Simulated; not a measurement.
## Dielectric response of RbMgF3 (001), MgF2 faces films

Wanted: ε of perovskite RbMgF3 (001), MgF2 faces by finite fields on slabs, and the band edges against the vacuum where run.

Calculated with an electronic-structure code; plane-wave DFT, PBE, built-in PAW, in the first sound run; inputs show where later runs differ.

**1. Set-up**

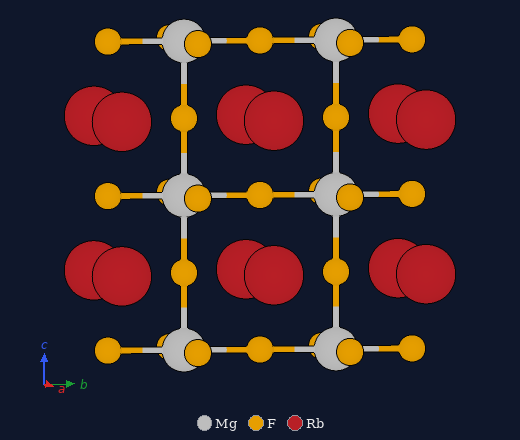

The cell as given, from the side, with the c axis up (magnesium light grey, fluorine orange, rubidium red). 1×2×1 cells are drawn. Some periodic images of atoms are drawn too.

The cell holds 13 atoms: 3 Mg, 8 F and 2 Rb. Its edges and angles: a = 4.060 Å, b = 4.060 Å, c = 26.120 Å, α = 90.0°, β = 90.0°, γ = 90.0°. It derives from RbMgF3 (perovskite RbMgF3). Vacuum lies along c.

**2. Relaxation, 13 atoms, units 2**

The structure is relaxed first, because levels and dipoles at a surface follow the positions of the outer atoms.

File input.yaml:

```yaml
crystal:
  lattice:
    - [4.06, 0.0, 0.0]
    - [0.0, 4.06, 0.0]
    - [0.0, 0.0, 26.12]
  atoms:
    - { symbol: Mg, position: [0.5, 0.5, 0.3445635528] }
    - { symbol: F, position: [0.0, 0.5, 0.3445635528] }
    - { symbol: F, position: [0.5, 0.0, 0.3445635528] }
    - { symbol: Rb, position: [0.0, 0.0, 0.4222817764] }
    - { symbol: F, position: [0.5, 0.5, 0.4222817764] }
    - { symbol: Mg, position: [0.5, 0.5, 0.5] }
    - { symbol: F, position: [0.0, 0.5, 0.5] }
    - { symbol: F, position: [0.5, 0.0, 0.5] }
    - { symbol: Rb, position: [0.0, 0.0, 0.5777182236] }
    - { symbol: F, position: [0.5, 0.5, 0.5777182236] }
    - { symbol: Mg, position: [0.5, 0.5, 0.6554364472] }
    - { symbol: F, position: [0.0, 0.5, 0.6554364472] }
    - { symbol: F, position: [0.5, 0.0, 0.6554364472] }
kpoints:
  mp_grid: { grid: [6, 6, 1] }
hamiltonian:
  xc: pbe
scf:
  occupations: { method: fixed }
  convergence: { dr2_threshold: 1.0e-09 }
efield:
  axis: 3
  dipole_correction: true
  ramp_position: 0.97
  ramp_width: 0.06
relax:
  f_tol: 0.003
  max_steps: 100
output:
  eigenvalues: true
  write_potential: true
  write_density: true
  volumetric_format: npy
```

Run with:

```
> dft run input.yaml --threads 4 --pin off --max-ram 8192MiB --backend cpu --events-out ev --progress --plain --runs-dir out
```

Numbers of over 12 decimals in the logs are rounded to 6 here.

Log:

```text
Engine: dft, aarch64-unknown-linux-gnu
Pseudopotentials: kind: paw
Pseudopotential: Mg, paw, valence charge 10, recommended cutoff 420 eV (normal), Mg.paw
Pseudopotential: F, paw, valence charge 7, recommended cutoff 420 eV (normal), F.paw
Pseudopotential: Rb, paw, valence charge 9, recommended cutoff 420 eV (normal), Rb.paw
Functional definition: PBE
  parameter kappa = 0.804
  parameter beta = 0.066725
  exchange = pbe_x(kappa = kappa, mu = beta*pi^2/3)
  correlation = pbe_c(beta = beta)
Crystal: 13 atoms, lattice volume = 430.552 Å³
Basis set: ecut = 420 eV, 8439 PW (Γ), exchange–correlation on 60×60×360 points (8 copies of the dense FFT grid, shifted against one another)
Bands: 65, of which v1, the nominal top of the filled ones, is band 52 counted from 1 (51 counted from 0)
Symmetry: 8 space group operations
k-points: 10 of 36
Non-local potential: Mg, projectors of the file, l = 0: 3, l = 1: 2, l = 2: 1
Non-local potential: F, projectors of the file, l = 0: 2, l = 1: 2, l = 2: 1
Non-local potential: Rb, projectors of the file, l = 0: 3, l = 1: 2, l = 2: 2
PAW form: soft (Blöchl's): semilocal exchange-correlation on the pseudo side does not see the compensation charge
PAW one-centre angular grid: Mg, 110 points (default); XC on 64 Gauss nodes
PAW one-centre angular grid: F, 110 points (default); XC on 64 Gauss nodes
PAW one-centre angular grid: Rb, 110 points (default); XC on 64 Gauss nodes
Initial density: superposition of atomic densities (neutral atoms: chi_scale 0, normalization atom), corrected by the library's trained network
Initial wavefunctions: pseudopotential atomic-orbital guess
Functional: x = pbe(κ = 0.804, μ = 0.219515), c = pbe(β = 0.066725)
SCF iter   1: F=—  HF=-18792.383312 eV  |F-HF|=—  |Δ(HF+E_count)|=         —  Δρ=9.29e-4  dr2=1.10e-2  ethr=1.77e-3  p=-0.000 e·Å  D=-9.28e-14 V/Å  ΔV_dip=0.00 eV  dr2_dipole=7.59e-10  V_vac-E_F(+/−)=6.76/6.76 eV  ⟨swp⟩=5.5  Hψ=2316  notcnv=0  defer=102
efield: sawtooth ramp at fractional position 0.9700 (set: `efield.ramp_position`, or a place that a band, a saddle search or an elastic batch's reference lends), width 0.0600; the density the first Hamiltonian is built on has a dipole p = -0.000 e·Å; the dipole correction subtracts the counter field D = -9.28e-14 V/Å, which shifts the + side's vacuum level by +0.00 eV against the − side's; the planar-averaged density in the ramp window peaks in size at 1.5e-6 e/Å³
preconditioner: auto → Resta (q_TF=auto, 2.153 Å⁻¹)  ε∞=2.0  [insulator: Δε(μ)=5.448 eV  Ē_g=16.246 eV  n_scr=68 (ndim 8)  ℏωp=16.0 eV  f_vac=0.589  ε∞_Penn≈2.0  vacuum switching on, ρ_ref=1.9e-2 e/Å³]
SCF iter   2: F=—  HF=-18792.383758 eV  |F-HF|=—  |Δ(HF+E_count)|=   4.45e-4  Δρ=5.30e-4  dr2=1.40e-3  ethr=1.06e-5  p=-0.000 e·Å  D=-6.66e-6 V/Å  ΔV_dip=0.00 eV  dr2_dipole=2.81e-10  V_vac-E_F(+/−)=6.81/6.81 eV  ⟨swp⟩=3.7  Hψ=1254  notcnv=0  defer=110
density mixer auto → msr1: gapped (density of states about μ 0.00 of a free-electron gas's, 68 screened modes)
SCF iter   3: F=—  HF=-18792.383935 eV  |F-HF|=—  |Δ(HF+E_count)|=   1.77e-4  Δρ=2.80e-4  dr2=3.21e-4  ethr=1.34e-6  p=-0.000 e·Å  D=-1.00e-6 V/Å  ΔV_dip=0.00 eV  dr2_dipole=3.44e-12  V_vac-E_F(+/−)=6.81/6.81 eV  ⟨swp⟩=3.1  Hψ=1000  notcnv=0  defer=110
SCF iter   4: F=—  HF=-18792.383920 eV  |F-HF|=—  |Δ(HF+E_count)|=   1.47e-5  Δρ=9.25e-5  dr2=3.26e-5  ethr=3.09e-7  p=0.000 e·Å  D=8.07e-8 V/Å  ΔV_dip=-0.00 eV  dr2_dipole=1.17e-13  V_vac-E_F(+/−)=6.79/6.79 eV  ⟨swp⟩=2.3  Hψ=965  notcnv=0  defer=110
SCF iter   5: F=—  HF=-18792.383941 eV  |F-HF|=—  |Δ(HF+E_count)|=   2.07e-5  Δρ=2.03e-5  dr2=1.23e-6  ethr=3.14e-8  p=-0.000 e·Å  D=-3.05e-7 V/Å  ΔV_dip=0.00 eV  dr2_dipole=7.64e-13  V_vac-E_F(+/−)=6.78/6.78 eV  ⟨swp⟩=2.3  Hψ=1007  notcnv=0  defer=110
SCF iter   6: F=—  HF=-18792.384169 eV  |F-HF|=—  |Δ(HF+E_count)|=   2.28e-4  Δρ=5.63e-6  dr2=6.79e-8  ethr=1.18e-9  p=0.000 e·Å  D=1.94e-7 V/Å  ΔV_dip=-0.00 eV  dr2_dipole=3.99e-13  V_vac-E_F(+/−)=6.78/6.78 eV  ⟨swp⟩=2.0  Hψ=1016  notcnv=0  defer=109
SCF iter   7: F=—  HF=-18792.384169 eV  |F-HF|=—  |Δ(HF+E_count)|=   3.29e-9  Δρ=2.42e-6  dr2=1.52e-8  ethr=6.53e-11  p=0.000 e·Å  D=2.25e-8 V/Å  ΔV_dip=-0.00 eV  dr2_dipole=3.66e-15  V_vac-E_F(+/−)=6.78/6.78 eV  ⟨swp⟩=2.0  Hψ=971  notcnv=0  defer=110
SCF iter   8: F=-18792.384169 eV  HF=-18792.384169 eV  |F-HF|=2.73e-10  |Δ(HF+E_count)|=   2.06e-9  Δρ=4.32e-7  dr2=5.16e-10  ethr=1.00e-12  p=-0.000 e·Å  D=-1.69e-8 V/Å  ΔV_dip=0.00 eV  dr2_dipole=3.63e-15  V_vac-E_F(+/−)=6.78/6.78 eV  ⟨swp⟩=18.9  Hψ=5820  notcnv=0
SCF 1 converged in 8 iterations: F = -18792.384169 eV  dr2 = 5.16e-10
  greatest PAW one-centre occupation: 1.000 electrons in one spin orbital (limit 2), on the Mg atom at site 5 (counted from 0), in its partial waves of l = 0
relax step   1: F+E_penalty+E_count = -18792.38416925 eV  Δ(F+E_penalty+E_count) = +0.000e0 eV  max|allowed force component| = 9.727e-1 eV/Å  Δτ_max = 0.0000 Å  (8 SCF iters, accepted)
Initial density: handed on by an earlier stage of this run
Initial wavefunctions: those handed on with the density
iter 1 solved again at ethr=3.76e-4 eV; its pass at ethr=3.10e-3 eV (dr2=3.91e-1 eV) is discarded
SCF iter   1: F=—  HF=-18792.711980 eV  |F-HF|=—  |Δ(HF+E_count)|=         —  Δρ=7.18e-3  dr2=3.94e-1  ethr=3.76e-4  p=-0.000 e·Å  D=-1.69e-8 V/Å  ΔV_dip=0.00 eV  dr2_dipole=2.03e-16  V_vac-E_F(+/−)=6.60/6.60 eV  ⟨swp⟩=1.0  Hψ=2340  notcnv=0  defer=94
efield: sawtooth ramp at fractional position 0.9700 (set: `efield.ramp_position`, or a place that a band, a saddle search or an elastic batch's reference lends), width 0.0600; the density the first Hamiltonian is built on has a dipole p = -0.000 e·Å; the dipole correction subtracts the counter field D = -1.69e-8 V/Å, which shifts the + side's vacuum level by +0.00 eV against the − side's; the planar-averaged density in the ramp window peaks in size at 1.6e-6 e/Å³
preconditioner: auto → Resta (q_TF=auto, 2.153 Å⁻¹)  ε∞=2.0  [insulator: Δε(μ)=5.328 eV  Ē_g=16.204 eV  n_scr=68 (ndim 8)  ℏωp=16.0 eV  f_vac=0.580  ε∞_Penn≈2.0  vacuum switching on, ρ_ref=1.9e-2 e/Å³]
SCF iter   2: F=—  HF=-18792.578046 eV  |F-HF|=—  |Δ(HF+E_count)|=   1.34e-1  Δρ=3.05e-3  dr2=6.36e-2  ethr=3.76e-4  p=-0.000 e·Å  D=-1.99e-8 V/Å  ΔV_dip=0.00 eV  dr2_dipole=2.93e-15  V_vac-E_F(+/−)=7.17/7.17 eV  ⟨swp⟩=2.3  Hψ=836  notcnv=0  defer=109  κ⁻¹=1.0e0(r=1)
density mixer auto → broyden: gapped, where msr1 would fit the directions that read negative (density of states about μ 0.00 of a free-electron gas's, 68 screened modes)
[...]
SCF iter   8: F=-18792.563337 eV  HF=-18792.563337 eV  |F-HF|=8.95e-10  |Δ(HF+E_count)|=   1.88e-8  Δρ=7.38e-7  dr2=9.36e-10  ethr=1.00e-12  p=-0.000 e·Å  D=-2.19e-8 V/Å  ΔV_dip=0.00 eV  dr2_dipole=1.03e-15  V_vac-E_F(+/−)=7.49/7.49 eV  ⟨swp⟩=17.7  Hψ=5525  notcnv=0
SCF 3 converged in 8 iterations: F = -18792.563337 eV  dr2 = 9.36e-10
relax step   3: F+E_penalty+E_count = -18792.56333658 eV  Δ(F+E_penalty+E_count) = -7.734e-3 eV  max|allowed force component| = 1.927e-1 eV/Å  Δτ_max = 0.0792 Å  (8 SCF iters, accepted)
[...]
relax step   4: F+E_penalty+E_count = -18792.57344196 eV  Δ(F+E_penalty+E_count) = -1.011e-2 eV  max|allowed force component| = 1.348e-1 eV/Å  Δτ_max = 0.0356 Å  (8 SCF iters, accepted)
[...]
relax step   5: F+E_penalty+E_count = -18792.57563122 eV  Δ(F+E_penalty+E_count) = -2.189e-3 eV  max|allowed force component| = 1.515e-2 eV/Å  Δτ_max = 0.0174 Å  (7 SCF iters, accepted)
[...]
relax step   6: F+E_penalty+E_count = -18792.57570867 eV  Δ(F+E_penalty+E_count) = -7.745e-5 eV  max|allowed force component| = 5.410e-3 eV/Å  Δτ_max = 0.0033 Å  (6 SCF iters, accepted)
SCF iter   1: F=—  HF=-18792.575488 eV  |F-HF|=—  |Δ(HF+E_count)|=         —  Δρ=9.92e-5  dr2=4.08e-5  ethr=3.92e-7  p=0.000 e·Å  D=1.39e-8 V/Å  ΔV_dip=-0.00 eV  dr2_dipole=7.45e-16  V_vac-E_F(+/−)=7.46/7.46 eV  ⟨swp⟩=2.7  Hψ=1218  notcnv=0  defer=110
efield: sawtooth ramp at fractional position 0.9700 (set: `efield.ramp_position`, or a place that a band, a saddle search or an elastic batch's reference lends), width 0.0600; the density the first Hamiltonian is built on has a dipole p = 0.000 e·Å; the dipole correction subtracts the counter field D = 1.39e-8 V/Å, which shifts the + side's vacuum level by -0.00 eV against the − side's; the planar-averaged density in the ramp window peaks in size at 6.0e-7 e/Å³
preconditioner: auto → Resta (q_TF=auto, 2.153 Å⁻¹)  ε∞=1.9  [insulator: Δε(μ)=5.942 eV  Ē_g=16.705 eV  n_scr=68 (ndim 8)  ℏωp=16.0 eV  f_vac=0.579  ε∞_Penn≈1.9  vacuum switching on, ρ_ref=2.0e-2 e/Å³]
SCF iter   2: F=—  HF=-18792.575467 eV  |F-HF|=—  |Δ(HF+E_count)|=   2.10e-5  Δρ=4.76e-5  dr2=8.08e-6  ethr=3.92e-8  p=0.000 e·Å  D=6.94e-9 V/Å  ΔV_dip=-0.00 eV  dr2_dipole=6.27e-15  V_vac-E_F(+/−)=7.46/7.46 eV  ⟨swp⟩=2.0  Hψ=935  notcnv=0  defer=88  κ⁻¹=1.0e0(r=1)
density mixer auto → broyden: gapped, where msr1 would fit the directions that read negative (density of states about μ 0.00 of a free-electron gas's, 68 screened modes)
SCF iter   3: F=—  HF=-18792.575720 eV  |F-HF|=—  |Δ(HF+E_count)|=   2.53e-4  Δρ=1.12e-5  dr2=2.86e-7  ethr=7.77e-9  p=0.000 e·Å  D=4.04e-8 V/Å  ΔV_dip=-0.00 eV  dr2_dipole=1.46e-14  V_vac-E_F(+/−)=7.46/7.46 eV  ⟨swp⟩=2.0  Hψ=813  notcnv=0  defer=76  κ⁻¹=1.2e-2(r=2)
SCF iter   4: F=—  HF=-18792.575720 eV  |F-HF|=—  |Δ(HF+E_count)|=   8.54e-8  Δρ=3.01e-6  dr2=2.62e-8  ethr=2.75e-10  p=-0.000 e·Å  D=-7.21e-9 V/Å  ΔV_dip=0.00 eV  dr2_dipole=1.03e-14  V_vac-E_F(+/−)=7.46/7.46 eV  ⟨swp⟩=2.0  Hψ=922  notcnv=0  defer=80  κ⁻¹=5.2e-3(r=3)
SCF iter   5: F=-18792.575720 eV  HF=-18792.575720 eV  |F-HF|=1.01e-9  |Δ(HF+E_count)|=   6.83e-9  Δρ=8.19e-7  dr2=8.37e-10  ethr=1.00e-12  p=0.000 e·Å  D=1.02e-8 V/Å  ΔV_dip=-0.00 eV  dr2_dipole=1.40e-15  V_vac-E_F(+/−)=7.46/7.46 eV  ⟨swp⟩=12.5  Hψ=4938  notcnv=0
SCF 7 converged in 5 iterations: F = -18792.575720 eV  dr2 = 8.37e-10
relax step   7: F+E_penalty+E_count = -18792.57572037 eV  Δ(F+E_penalty+E_count) = -1.171e-5 eV  max|allowed force component| = 1.010e-3 eV/Å  Δτ_max = 0.0020 Å  (5 SCF iters, accepted)
WARN: The output density's exchange-correlation potential varies sharply where the density is thin. Do not read a vacuum level from v_tot or v_xc, or from such a field of the output density. On a cell that repeats whose density bears no net charge and no dipole along the vacuum's axis use v_es (v_loc + v_h of the components); under efield.dipole_correction with no amplitude use v_es + v_field, which holds any externa [...]
SCF converged after 5 iterations
Stability not checked: this state was not tested for a lower state beside it, because the mixer in use, unlike msr1, does not test its closes by its own steps (another_mixer; see scf.mixing.algorithm and scf.lower_state_search)
Free energy (F): -18792.575720 eV
Harris-Foulkes:  -18792.575720 eV  (|F-HF|=1.01e-9)
Internal energy: -18792.575720 eV  (E = F + TS)
E sigma→0 (E₀):  -18792.575720 eV
Fermi energy:    -3.172707 eV
Dipole field:    D = -0.000000 V/Å  (p = -0.000000 e·Å, saw-weighted, corrected)
Work function:   Φ+ = 7.4568 eV   Φ− = 7.4567 eV
Levels:          The Fermi level and band energies are counted from a zero that moves with the ramp; work functions are not
--- Per-component energies (eV) ---
  E_band       = -2024.758147
  E_kinetic    = 2276.518025
  E_local      = -100578.942684  (includes V_loc(G=0)·N_el)
  E_nonlocal   = 1218.556015
  E_hartree    = 48480.548637
  E_xc         = -993.839828
  E_vxc        = -1213.565090  (∫ρ·V_xc dr)
  E_paw        = -7718.675536  (= ΣΔE_a)
  E_vpaw       = -688.440197  (= ΣTr[D̂ρ^β])
  E_aug_tail   = 0.016731  (compensation charges beyond the density's cutoff)
  E_efield     = 0.000000  (sawtooth field / dipole correction)
  E_vefield    = 0.000000  (∫n·V_field dr)
  E_ewald      = 38523.242919
  E_smearing   = -0.000000  (= −TS)
  E_closure    = 0.000000  (closes the sum)
  Σ components = -18792.575720   (vs F -18792.575720, Δ=0.00e0)
--- Forces (eV/Å), atoms counted from 1 ---
  atom   1  Mg    -0.00000000    -0.00000000    -0.00101012
  atom   2  F      0.00000000    -0.00000000     0.00071742
  atom   3  F     -0.00000000     0.00000000     0.00071742
  atom   4  Rb    -0.00000000     0.00000000    -0.00050793
  atom   5  F     -0.00000000    -0.00000000    -0.00020131
  atom   6  Mg     0.00000000     0.00000000     0.00000002
  atom   7  F      0.00000000     0.00000000     0.00000003
  atom   8  F      0.00000000     0.00000000     0.00000003
  atom   9  Rb     0.00000000     0.00000000     0.00050790
  atom  10  F      0.00000000     0.00000000     0.00020124
  atom  11  Mg     0.00000000     0.00000000     0.00101007
  atom  12  F     -0.00000000     0.00000000    -0.00071737
  atom  13  F      0.00000000    -0.00000000    -0.00071737
  max |Σ_I F_I| component: 2.54e-8 eV/Å
--- Band table (eV; the first three rows and the last of 10) ---
  k-point 0: bands = [... 48 lower, -3.6353, -3.6353, -3.6282, -3.6282, 2.7714, 2.9222, 4.0863, 4.5218, ... 9 higher]
  k-point 1: bands = [... 48 lower, -3.7538, -3.7194, -3.7137, -3.7049, 3.1304, 3.2246, 4.4215, 4.7910, ... 9 higher]
  k-point 2: bands = [... 48 lower, -3.8914, -3.8785, -3.8732, -3.8702, 3.9851, 4.0117, 5.3230, 5.5767, ... 9 higher]
  k-point 9: bands = [... 48 lower, -3.8514, -3.6645, -3.1727, -3.1727, 6.0450, 6.0697, 6.3052, 6.4576, ... 9 higher]
--- Relaxed structure (7 steps of the walk, 7 accepted, 0 SCFs on fresh bases) ---
  F+E_penalty+E_count = -18792.57572037 eV   max|allowed force component| = 1.010e-3 eV/Å
  atoms:
    - { symbol: Mg, position: [0.500000, 0.500000, 0.343316] }
    - { symbol: F, position: [-8.488422871951284e-18, 0.500000, 0.337773] }
    - { symbol: F, position: [0.500000, 0, 0.337773] }
    - { symbol: Rb, position: [-5.5641979748173546e-18, 0, 0.417830] }
    - { symbol: F, position: [0.500000, 0.500000, 0.420401] }
    - { symbol: Mg, position: [0.500000, 0.500000, 0.500000] }
    - { symbol: F, position: [0, 0.500000, 0.500000] }
    - { symbol: F, position: [0.500000, 0, 0.500000] }
    - { symbol: Rb, position: [5.5641973008098486e-18, 0, 0.582170] }
    - { symbol: F, position: [0.500000, 0.500000, 0.579599] }
    - { symbol: Mg, position: [0.500000, 0.500000, 0.656684] }
    - { symbol: F, position: [8.48842291317008e-18, 0.500000, 0.662227] }
    - { symbol: F, position: [0.500000, 0, 0.662227] }
```

Run time: 54 s. Hardware: 4 threads of Arm Neoverse V1, shared host; peak memory 0.98 GiB.

Relaxation path:

```tsv
step	energy less that of the first step (eV)	largest force component (eV/Å)
1	0.0000	0.9727
2	-0.1714	0.3694
3	-0.1792	0.1927
4	-0.1893	0.1348
5	-0.1915	0.0152
6	-0.1915	0.0054
7	-0.1916	0.0010
```

Forces are held to the 8 operations that the run works with; a distortion that breaks them can't arise in this run.

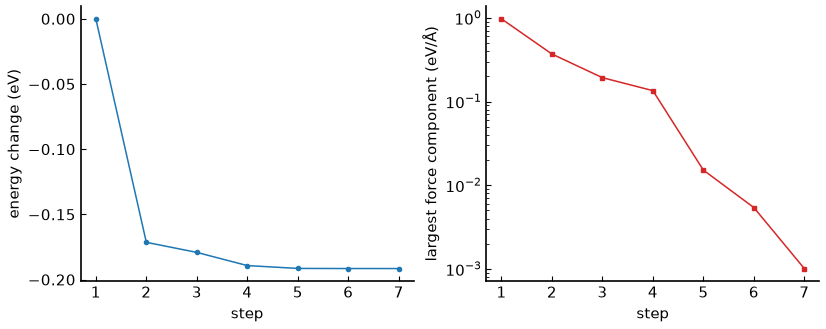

Energy and largest force along the relaxation.

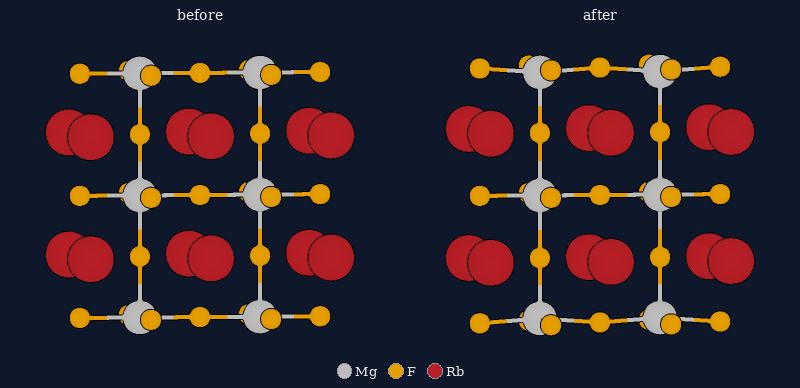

Before and after, at one scale.

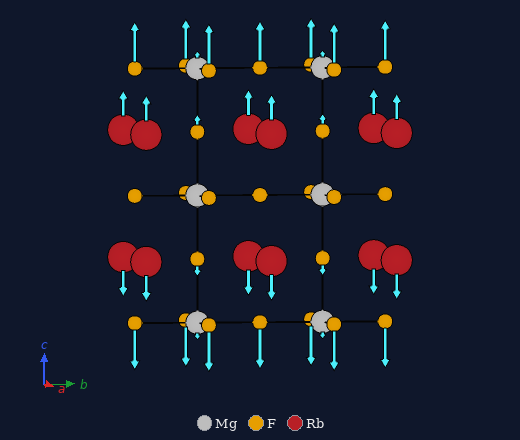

Displacements in the relaxation, exaggerated; the longest in the cell stands for 0.18 Å. 1×2×1 cells are drawn. Some periodic images of atoms are drawn too.

The atoms that moved most (Å):

```tsv
atom	dx	dy	dz	length
F13	0.000	0.000	0.177	0.177
F12	0.000	0.000	0.177	0.177
F2	0.000	0.000	-0.177	0.177
F3	0.000	0.000	-0.177	0.177
Rb4	0.000	0.000	-0.116	0.116
Rb9	0.000	0.000	0.116	0.116
F10	0.000	0.000	0.049	0.049
F5	0.000	0.000	-0.049	0.049
```

Final coordinates:

```cif
data_structure
_symmetry_space_group_name_H-M 'P 1'
_symmetry_Int_Tables_number 1
_cell_length_a 4.0600
_cell_length_b 4.0600
_cell_length_c 26.1200
_cell_angle_alpha 90.000
_cell_angle_beta 90.000
_cell_angle_gamma 90.000
_cell_volume 430.55
loop_
_atom_site_label
_atom_site_type_symbol
_atom_site_fract_x
_atom_site_fract_y
_atom_site_fract_z
_atom_site_occupancy
Mg1 Mg 0.50000 0.50000 0.34332 1
F2 F 0.00000 0.50000 0.33777 1
F3 F 0.50000 0.00000 0.33777 1
Rb4 Rb 0.00000 0.00000 0.41783 1
F5 F 0.50000 0.50000 0.42040 1
Mg6 Mg 0.50000 0.50000 0.50000 1
F7 F 0.00000 0.50000 0.50000 1
F8 F 0.50000 0.00000 0.50000 1
Rb9 Rb 0.00000 0.00000 0.58217 1
F10 F 0.50000 0.50000 0.57960 1
Mg11 Mg 0.50000 0.50000 0.65668 1
F12 F 0.00000 0.50000 0.66223 1
F13 F 0.50000 0.00000 0.66223 1
```

This step gave:

```
gap on the k-mesh             : 5.944 eV
dipole along the normal       : -5.73e-8 e·Å
ionisation energy, upper face : 7.457 eV
electron affinity, upper face : 1.513 eV
```

Running mean over 4.06 Å of the planar mean; the ramp of the sawtooth is left out. The electron's electrostatic potential energy less the highest filled level by z:

```tsv
z (Å)	electron's electrostatic potential energy less the highest filled level (eV)
4	7.46
6	7.35
8	3.48
10	-1.35
12	-1.53
14	-1.49
16	-1.39
18	3.35
20	7.29
22	7.46
```

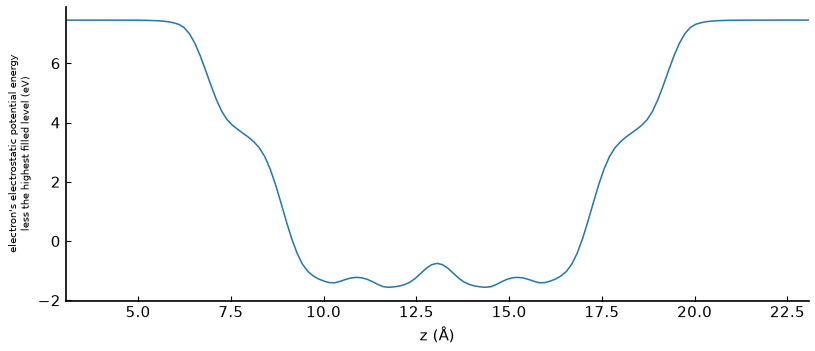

Electron's electrostatic potential energy less the highest filled level, plotted against z.

The relaxation took 7 steps and lowered the energy by 0.19 eV; the largest force on the free atoms ends at 0.0010 eV/Å.

The gap is 5.94 eV, with the valence edge 7.46 eV and the conduction edge 1.51 eV under the upper vacuum level.

(Part 1 of 5 ends here.)

[Logs are printed without paths, hosts, clocks, repeated set-up lines and the standing remarks that a program may print on its own settings, such as how far it seeks lower states.]

[Hosts, paths, dates, database ids (printed as entryN), source tags and the programs' standing remarks are cut or masked in the printed files.]

[Maps of the electrostatic potential energy from the program leave out the sawtooth potential of an applied field or a dipole correction, so their vacuum need not be flat; planar profiles and work functions include it.]
